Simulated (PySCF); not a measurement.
# Atomic calculation for Tm⁺

System: Tm⁺, configuration 1s2 2s2 2p6 3s2 3p6 3d10 4s2 4p6 4d10 4f12 5s2 5p6 6s1 7s1, multiplicity 5.
Method: unrestricted MN15, cc-pVDZ-X2C, spin-free X2C-1e, Gaussian nucleus (PySCF).

**Input**
```python
from pyscf import gto, scf, dft, mp, cc
import basis_set_exchange as bse
mol = gto.M(atom="Tm 0 0 0", charge=1, spin=4, symmetry="D2h",
            basis=gto.basis.parse(bse.get_basis("cc-pVDZ-X2C", elements=["Tm"], fmt="nwchem")),
            nucmod="G")
mf = dft.UKS(mol, xc="MN15").sfx2c1e()
mf.irrep_nelec = {'Ag': (11, 9), 'B1g': (2, 2), 'B2g': (2, 2), 'B3g': (2, 2), 'Au': (1, 1), 'B1u': (6, 6), 'B2u': (6, 6), 'B3u': (6, 4)}
mf.kernel()
```

The script is an equivalent of what the driver set up; the driver started from orbitals of its own, so the log can be shorter than this script's would be, and it computed the properties (radii, ⟨L²⟩, response) afterwards. It held the occupations shell by shell, which the script's counts by irreducible representation don't always enforce.

Hardware: 1 CPU thread, shared host.

**The program's output (extracts)**
```
damping factor = 0
level_shift factor = 0
DIIS = <class 'pyscf.scf.diis.CDIIS'>
diis_start_cycle = 1
diis_space = 10
diis_damp = 0
SCF conv_tol = 1e-09
SCF conv_tol_grad = None
number electrons alpha = 36  beta = 32
XC functionals = MN15
    H. S. Yu, X. He, S. L. Li, and D. G. Truhlar.,  Chem. Sci. 7, 5032-5051 (2016)
    H. S. Yu, X. He, S. L. Li, and D. G. Truhlar.,  Chem. Sci. 7, 5032-5051 (2016)
cycle= 1 E= -13575.8117837194  delta_E= 0.00021  |g|= 0.67  |ddm|= 1.18
cycle= 2 E= -13575.7301970508  delta_E= 0.0816  |g|= 1.12  |ddm|= 0.865
cycle= 3 E= -13575.8523656895  delta_E= -0.122  |g|= 0.0229  |ddm|= 0.567
cycle= 4 E= -13575.852438061  delta_E= -7.24e-05  |g|= 0.0019  |ddm|= 0.0325
cycle= 5 E= -13575.8524708371  delta_E= -3.28e-05  |g|= 0.00175  |ddm|= 0.0287
cycle= 6 E= -13575.8523791362  delta_E= 9.17e-05  |g|= 0.000796  |ddm|= 0.113
cycle= 7 E= -13575.8523737161  delta_E= 5.42e-06  |g|= 0.000112  |ddm|= 0.0276
cycle= 8 E= -13575.8523735998  delta_E= 1.16e-07  |g|= 2.51e-05  |ddm|= 0.00544
cycle= 9 E= -13575.8523736011  delta_E= -1.27e-09  |g|= 1.33e-05  |ddm|= 0.00137
cycle= 10 E= -13575.8523736031  delta_E= -1.98e-09  |g|= 1.1e-05  |ddm|= 0.000448
cycle= 11 E= -13575.8523736039  delta_E= -7.69e-10  |g|= 1.11e-05  |ddm|= 0.000106
converged SCF energy = -13575.8523736039  <S^2> = 6.0015608  2S+1 = 5.0006243
```

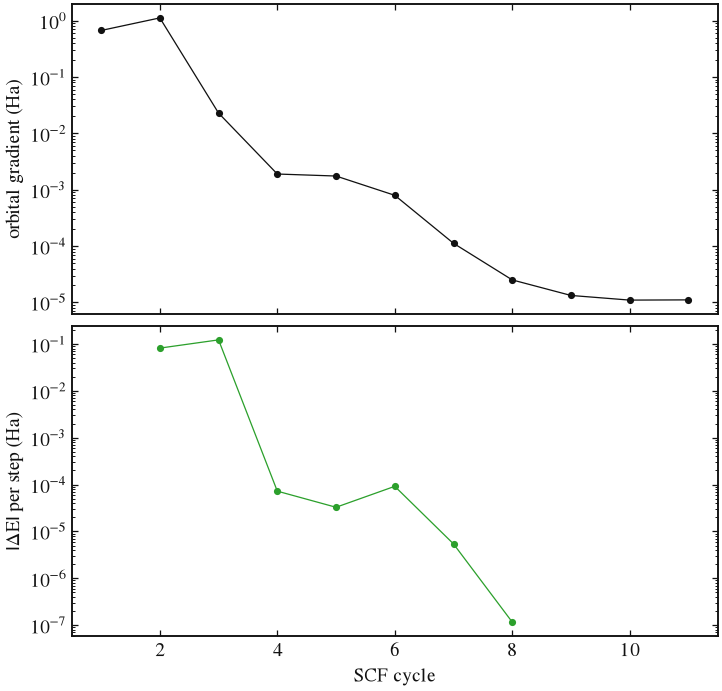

Fig. 1: Convergence: orbital gradient and change of the energy from step to step (the smallest changes aren't drawn) against the SCF cycle. The residual falls almost steadily, with no more than small rises or pauses. It goes from 0.67 to 1.1×10⁻⁵ in 11 steps.

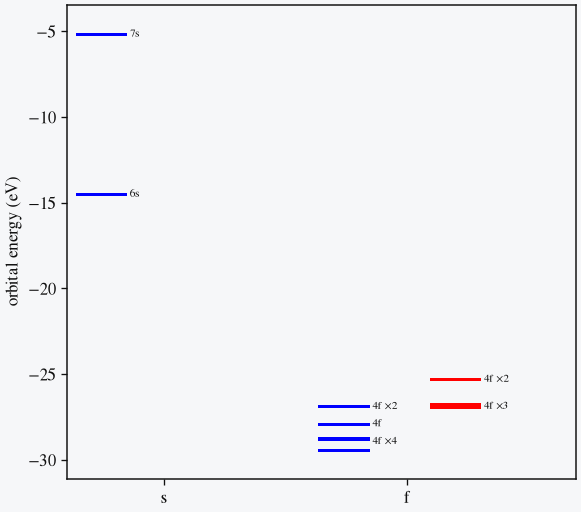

Fig. 2: Orbital energies of the mean field, from the top down to −29.4 eV, by angular momentum, α spin at the left of each column and β at the right; ×n counts the orbitals under one label. Empty levels that the record names by l alone aren't drawn. The highest filled orbital is 7s α at −5.15 eV, the lowest empty one f β at −18.2 eV.

**Results in brief**

- outcome: converged
- total energy: −13575.8524 hartree
- ⟨S²⟩: 6.002
- ⟨L²⟩: 24.02
- SCF iterations: 11
- CPU time: 14 s (integrals apart)

**Notes**

The driver held the occupations shell by shell, and empty d and p levels lie below the filled 7s. The script shown fixes the counts by irreducible representation only, so by itself it can fall to another configuration. This is not the ground configuration of the species. ⟨L²⟩ departs from that of the intended term, so the determinant mixes terms.
